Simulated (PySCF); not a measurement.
Excited-state calculation of C2H5OPSi

C2H5OPSi, SMILES O=C=PC[SiH3], computed with TDDFT PBE0/def2-SVPD, vertical, gas phase, core orbitals frozen in the response (PySCF 2.14.0).

The geometry comes from this level: GFN2-xTB.

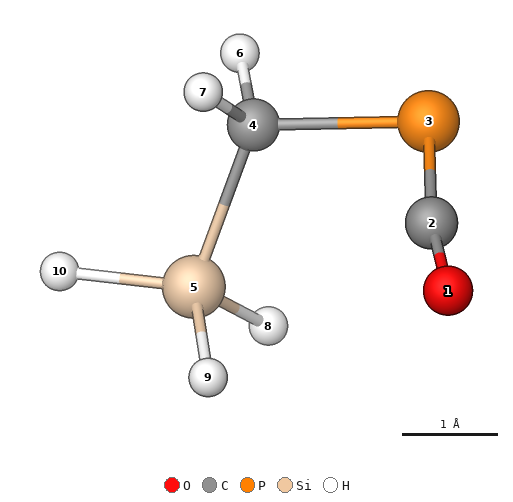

The input geometry (ball-and-stick view, seen at a tilt; atoms are numbered from 1 in the order of the input).

**Input file**
```
{"job": {"kind": "uv", "xc": "PBE0", "basis": "def2-SVPD", "nstates": 6, "ntriplets": 2}, "charge": 0, "multiplicity": 1}
O      2.944360    -0.432182     0.732498
C      2.182655     0.163072     0.083965
P      1.288401     1.076107    -0.943075
C     -0.370803     0.930782    -0.078208
Si    -1.054817    -0.853020    -0.036022
H     -1.033597     1.583666    -0.647751
H     -0.277318     1.358066     0.919571
H     -1.108126    -1.369111    -1.402497
H     -0.167956    -1.666649     0.795964
H     -2.393917    -0.786078     0.553027
```

The first line tells a small driver script what to run in PySCF; the rest is the geometry in Å.

Command:
```bash
OMP_NUM_THREADS=1 python <driver script> task.json out
```

**Output**
```
coarse grid: 9608 points
cycle   1  E = -784.3563667582  dE =  4.627e-01  |g| = 5.760e-01  |ddm| = 3.853e+00
cycle   2  E = -784.0683176816  dE =  2.880e-01  |g| = 1.350e+00  |ddm| = 1.296e+00
cycle   3  E = -784.4176046347  dE = -3.493e-01  |g| = 1.516e-01  |ddm| = 9.712e-01
cycle   4  E = -784.4224082546  dE = -4.804e-03  |g| = 8.003e-02  |ddm| = 2.667e-01
cycle   5  E = -784.4243532360  dE = -1.945e-03  |g| = 1.722e-02  |ddm| = 1.129e-01
cycle   6  E = -784.4244407392  dE = -8.750e-05  |g| = 5.283e-03  |ddm| = 2.770e-02
cycle   7  E = -784.4244492043  dE = -8.465e-06  |g| = 1.402e-03  |ddm| = 8.415e-03
final grid: 84336 points
cycle   8  E = -784.5250931987  dE =  3.713e-06  |g| = 1.192e-02  |ddm| = 5.292e-02
cycle   9  E = -784.5250071871  dE =  8.601e-05  |g| = 2.393e-02  |ddm| = 2.712e-02
cycle  10  E = -784.5251205241  dE = -1.133e-04  |g| = 3.030e-03  |ddm| = 1.847e-02
cycle  11  E = -784.5251230102  dE = -2.486e-06  |g| = 3.838e-04  |ddm| = 3.720e-03
cycle  12  E = -784.5251230518  dE = -4.161e-08  |g| = 1.390e-04  |ddm| = 7.112e-04
cycle  13  E = -784.5251230578  dE = -6.010e-09  |g| = 4.944e-05  |ddm| = 2.411e-04
cycle  14  E = -784.5251230586  dE = -7.726e-10  |g| = 8.670e-06  |ddm| = 7.300e-05
```

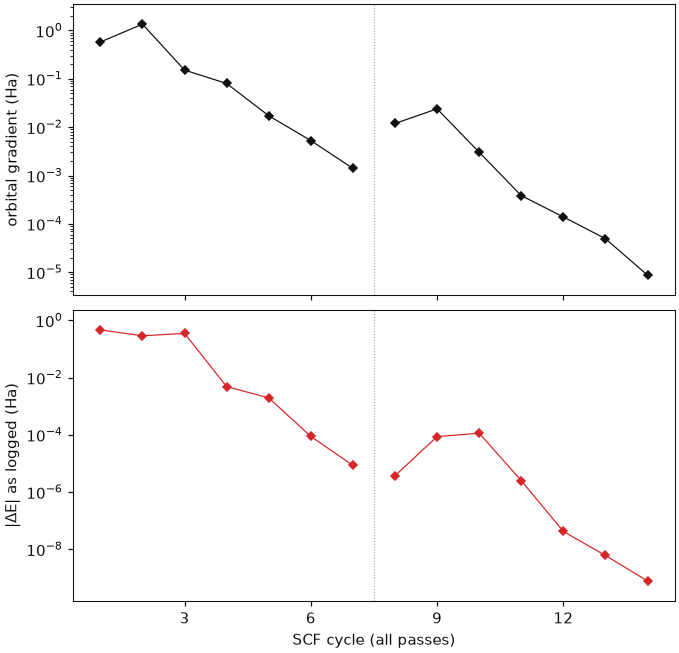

Convergence of the self-consistent field: orbital gradient and size of the energy change against the SCF cycle. The dotted line marks the change from a coarse to the final integration grid. The first 7 cycles use a coarse grid, the final grid takes over at cycle 8, and the field converges after 14 cycles in all.

```
converged SCF energy = -784.5251230586

Static polarisability (au): isotropic 79.399, principal 63.060 80.270 94.866

Singlet excitations
state   eV       nm        f      main configurations
  1   2.7030    458.7   0.00046   H->L 0.99
  2   4.7730    259.8   0.00467   H-1->L 0.53, H->L+1 0.46
  3   5.7565    215.4   0.00527   H->L+2 0.96
  4   6.0421    205.2   0.03390   H->L+3 0.66, H->L+4 0.27
  5   6.1443    201.8   0.17078   H->L+1 0.35, H-1->L 0.31, H->L+4 0.09
  6   6.4564    192.0   0.00270   H-1->L+1 0.68, H->L+4 0.15

Triplet excitations (Tamm-Dancoff, eV): 2.3067 3.4191
```

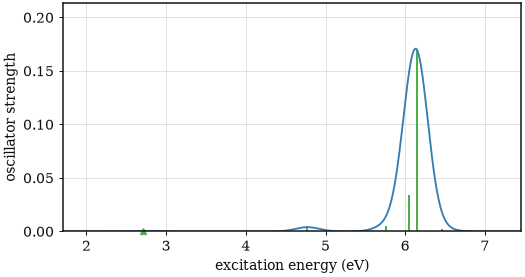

Computed excitations as sticks (degenerate states added up, dark ones marked on the axis), with a Gaussian envelope of 0.35 eV full width at half maximum, scaled to the tallest. Of the 6 states the lowest lies at 2.70 eV (f = 0.000); the strongest line is at 6.14 eV, or 202 nm (f = 0.171).

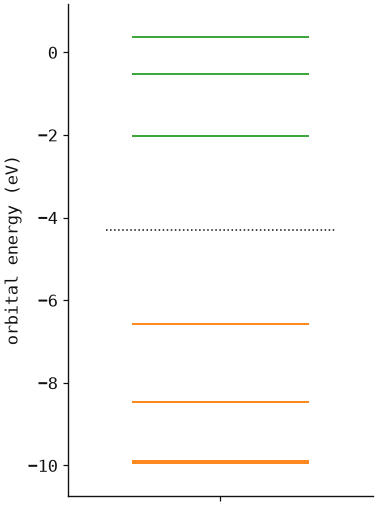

Orbital energies near the frontier; the dotted line parts filled from empty levels, and levels within 0.02 eV of each other stand side by side. Highest filled −6.57 eV, lowest empty −2.03 eV, 4.54 eV apart.

**Key numbers**

| quantity | value |
| --- | --- |
| outcome | converged |
| total energy | −784.525123 hartree |
| HOMO | −6.57 eV |
| LUMO | −2.03 eV |
| dipole moment | 1.98 D |
| mean polarisability | 79.40 a.u. |
| lowest singlet excitation | 2.70 eV |
| hardware | 1 CPU thread, shared host |
| wall time | 11 s |
| peak memory | 0.67 GiB |

Hardware used: one thread of Arm Neoverse V2. The machine was shared with other jobs.
